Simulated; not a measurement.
C12H10N2Zr (charge −1, doublet)

```yaml
atoms:
  - { symbol: Zr, position_ang: [0.3066, 0.0424, -0.0001] }
  - { symbol: C, position_ang: [-1.5698, -0.2199, 1.5745] }
  - { symbol: C, position_ang: [-0.8759, 0.9650, 1.9916] }
  - { symbol: C, position_ang: [0.4023, 0.5593, 2.4946] }
  - { symbol: C, position_ang: [0.4974, -0.8538, 2.3899] }
  - { symbol: C, position_ang: [-0.7155, -1.3475, 1.8185] }
  - { symbol: H, position_ang: [-2.5948, -0.2613, 1.1876] }
  - { symbol: H, position_ang: [-1.2511, 1.9945, 1.9469] }
  - { symbol: H, position_ang: [1.1925, 1.2319, 2.8468] }
  - { symbol: H, position_ang: [1.3750, -1.4581, 2.6455] }
  - { symbol: H, position_ang: [-0.9471, -2.3995, 1.6106] }
  - { symbol: C, position_ang: [-1.5713, -0.1426, -1.5821] }
  - { symbol: C, position_ang: [-0.6291, -1.1489, -1.9831] }
  - { symbol: C, position_ang: [0.5285, -0.4761, -2.4901] }
  - { symbol: C, position_ang: [0.3086, 0.9242, -2.4014] }
  - { symbol: C, position_ang: [-0.9866, 1.1441, -1.8360] }
  - { symbol: H, position_ang: [-2.5819, -0.3255, -1.1989] }
  - { symbol: H, position_ang: [-0.7670, -2.2353, -1.9256] }
  - { symbol: H, position_ang: [1.4493, -0.9609, -2.8328] }
  - { symbol: H, position_ang: [1.0315, 1.7047, -2.6631] }
  - { symbol: H, position_ang: [-1.4459, 2.1211, -1.6422] }
  - { symbol: C, position_ang: [1.6365, 1.8852, 0.1079] }
  - { symbol: N, position_ang: [2.2455, 2.8991, 0.1694] }
  - { symbol: C, position_ang: [2.0574, -1.4083, -0.0880] }
  - { symbol: N, position_ang: [2.9048, -2.2337, -0.1404] }
```

Geometry: PBE-D4/def2-SVP; core potentials replace the inner electrons of Zr.

These are results of an electronic-structure code, UKS PBE0-D4/def2-TZVP, not measurements.

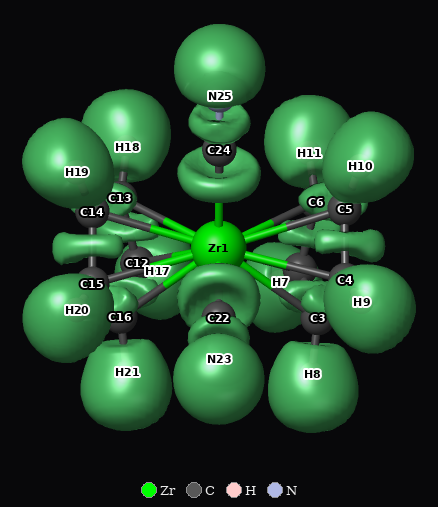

Figure 1. Isosurface of the electron localisation function at 0.8 (green), seen from one side. Only the valence region is drawn (cores and ρ < 0.01 e/Å³ removed).

> Describe the localisation domains.

At this value the surface marks out ten regions between bonded C–C atoms (shared pairs), two regions between bonded C–N atoms (shared pairs), ten regions around hydrogen nuclei, two lobes of the valence shell of C pointing towards Zr and two lobes on N, pointing away from the bonds (non-bonding electrons).


C–N (1.18 Å): the ELF peaks at about 0.90 between the atoms: a short, multiple covalent bond. C–C (1.42 Å): the ELF peaks at about 0.95 between the atoms; a covalent bond.

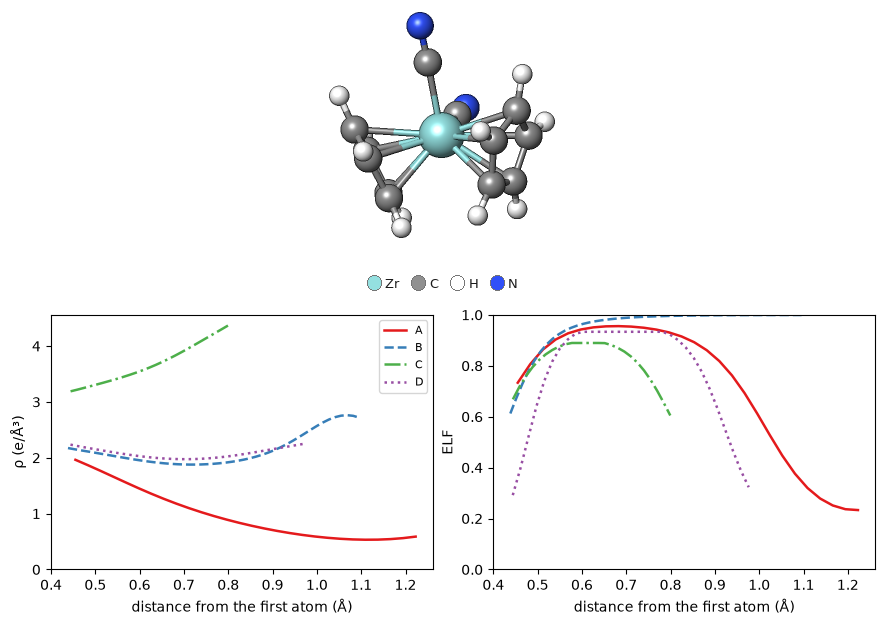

Figure 2. Electron density and electron localisation function along straight lines between neighbouring atoms. The curves leave out the atomic cores. The structure is drawn too.

> Which curve belongs to which contact (C–C, C–H, C–N and C–Zr)? The first atom named is at distance zero.

Curve A: C–Zr (2.28 Å): the density is about 0.53 e/Å³ at the midpoint; the ELF peaks at about 0.95 in the valence shell of C, 0.7 Å from its nucleus, and is about 0.30 at the midpoint. Curve B: C–H (1.10 Å): ρ at the midpoint is about 2 e/Å³; the ELF climbs to about 1 towards the hydrogen, as it does in any bond to H (an ordinary covalent bond to hydrogen). Curve C: C–N (1.18 Å): the density is about 3.5 e/Å³ at the midpoint; the ELF peaks at about 0.90 between the atoms; a multiple bond. Curve D: C–C (1.42 Å): the density is about 2 e/Å³ at the midpoint; the ELF peaks at about 0.95 between the atoms; a covalent bond.

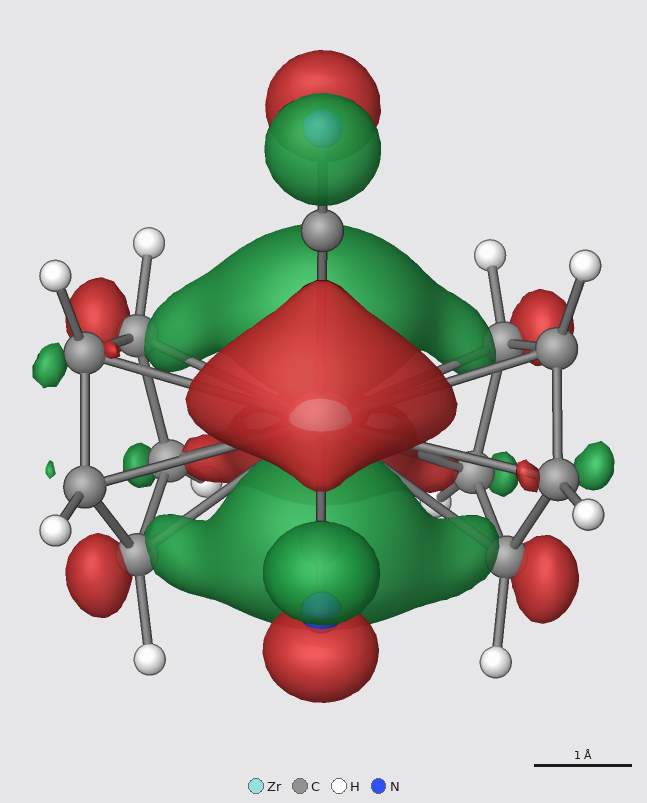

Figure 3. The HOMO (α) at ±0.1 Å⁻³ᐟ² (green and red are the two phases), seen from one side.

> Describe this orbital and give its energy.

Its weight (Hirshfeld) is mainly on Zr1 (about 50 %), N23 (about 5 %) and N25 (about 5 %). Its energy is −0.53 eV.

Cost: the PBE0-D4/def2-TZVP single point behind this (25 atoms in its input) took 9 s on one NVIDIA H100 GPU, with 2 threads of AMD EPYC 7R13. The command was `dft run in.yaml --threads 2 --pin off --events-out ev --progress --plain --max-ram 32768MiB --backend cuda --devices 0, --max-vram 18GiB`. The host and GPU were shared, and the program was a development build.
